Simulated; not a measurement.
```cif
data_structure
_symmetry_space_group_name_H-M 'P 1'
_symmetry_Int_Tables_number 1
_cell_length_a 4.0382
_cell_length_b 4.0382
_cell_length_c 17.4586
_cell_angle_alpha 90.000
_cell_angle_beta 90.000
_cell_angle_gamma 120.000
_cell_volume 246.55
loop_
_atom_site_label
_atom_site_type_symbol
_atom_site_fract_x
_atom_site_fract_y
_atom_site_fract_z
_atom_site_occupancy
Al1 Al 0.33333 0.66667 0.25538 1
As1 As 0.66667 0.33333 0.22911 1
O1 O 0.33333 0.66667 0.42321 1
```

A point of a scan over the structure, not its minimum; not relaxed (largest force 1.1 eV/Å); PAW files of the earlier set (soft_1); spin-polarised.

All numbers below come from an electronic-structure code, DFT PBE+D3(BJ), scalar-relativistic, plane waves, PAW.

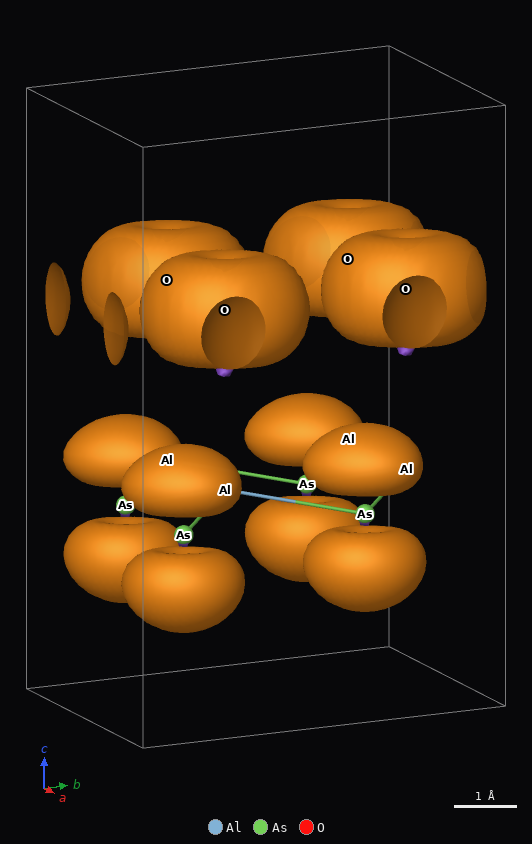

AlAsO (slab). Isosurfaces of the magnetisation density (up minus down) at +0.015 (orange) and −0.015 e/Å³ (purple), seen slightly off an axis. Sticks mark near contacts.

Core electrons are frozen (PAW), and the valence fields are smoothed inside the atomic spheres.

> Describe the spin distribution.

The spin density sits on O: +1.7 μB in one cell of 3 atoms, with smaller moments on other sites: As (up to +0.10 μB): a single local moment. The cell of the calculation (3 atoms) carries 2.0 μB of net spin moment.

Time and hardware: the PBE+D3(BJ) single point behind this (3 atoms in its input) took 13 s on one thread of Intel Xeon 6975P-C (Granite Rapids), with a peak memory of 0.48 GiB. The command was `dft run input.yaml --threads 1 --pin off --max-ram 3072MiB --backend cpu --events-out ev --progress --plain --runs-dir out`. The host was shared with other jobs. The program was a development build.
